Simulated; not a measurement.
# LiBr (rocksalt type): the cost of one run

Method: DFT PBE, with the methods named in each step.

## (1) The starting structure

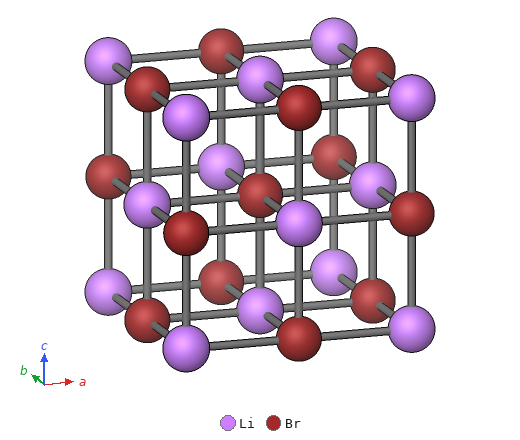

The starting structure, seen slightly off an axis (lithium purple, bromine red). Atoms on the faces are drawn again on the opposite ones. The cell drawn here is the conventional one.

Coordinates:

```
CELL_PARAMETERS angstrom
0.00000 2.75479 2.75479
2.75479 0.00000 2.75479
2.75479 2.75479 0.00000
ATOMIC_POSITIONS crystal
Li 0.00000 0.00000 0.00000
Br 0.50000 0.50000 0.50000
```

Whether this phase is the stable one at these pressures isn't tested.

Atoms are numbered in the order of the input: Li1, Br2.

## (2) The reference volume, LAPW

Contents of input.yaml:

```yaml
crystal:
  lattice:
    - [0.0, 2.7547920068, 2.7547920068]
    - [2.7547920068, 0.0, 2.7547920068]
    - [2.7547920068, 2.7547920068, 0.0]
  atoms:
    - { symbol: Li, position: [0.0, 0.0, 0.0] }
    - { symbol: Br, position: [0.5, 0.5, 0.5] }
kpoints:
  mp_grid: { grid: [13, 13, 13] }
  band_path:
    path:
      - [0.0, 0.0, 0.0]
      - [0.5, 0.0, 0.5]
      - [0.625, 0.25, 0.625]
      - [0.375, 0.375, 0.75]
      - [0.0, 0.0, 0.0]
      - [0.5, 0.5, 0.5]
      - [0.5, 0.25, 0.75]
      - [0.5, 0.0, 0.5]
    npoints: 14
scf:
  occupations: { method: fermi_dirac, width: 0.05 }
hamiltonian:
  xc: pbe
  pseudopotentials: { kind: all_electron, lapw: { basis_error: 0.001 } }
output:
  forces: true
  stress: true
  eigenvalues: true
  populations: true
  dos: { projected: true, de: 0.2, e_range: [-14, 8] }
```

The run is started by

```
$ dft run input.yaml --threads 1 --pin off --max-ram 2048MiB --backend cpu --events-out ev --progress --plain --runs-dir out
```

What time and memory should one allow on 1 thread of Arm Neoverse V2, shared host?

About 8.8 s, with a peak of 0.28 GiB.
